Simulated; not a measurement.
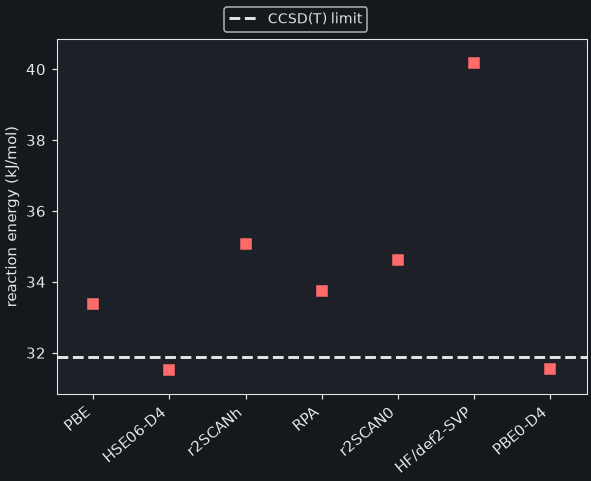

Electronic reaction energy of C₂H₆BF₂N (CN(C)B(F)F) + H₂O (O) → C₂H₇BFNO (CN(C)B(O)F) + HF (F) (SMILES in brackets) at several levels (functionals in def2-TZVPP unless a basis is named), isolated molecules at PBE0-D4 triple-zeta geometries, minima by their frequencies, no zero-point or thermal terms. The line is frozen-core CCSD(T) at the basis limit (MP2 extrapolated from triple and quadruple zeta, plus CCSD(T) less MP2 in a smaller set). RPA holds a correlation term that converges slowly with the basis, so part of the distance to the limit is basis error. No dispersion term is added to PBE, r2SCANh and r2SCAN0. The distance of HF/def2-SVP to the limit includes basis error.

Q: What do zero-point energy and temperature add?

A: Zero-point change −1.0 kJ/mol; at 298.15 K and 1 bar the CCSD(T) limit plus thermal terms gives an enthalpy of reaction of 31.0 and a free energy of 30.2 kJ/mol (harmonic PBE0-D4 modes, ideal gas).

Q: What range do the values span, the line included?

A: From 31.5 kJ/mol (HSE06-D4) to 40.2 kJ/mol (HF/def2-SVP).

Known limits of this run: one conformer of each flexible molecule.
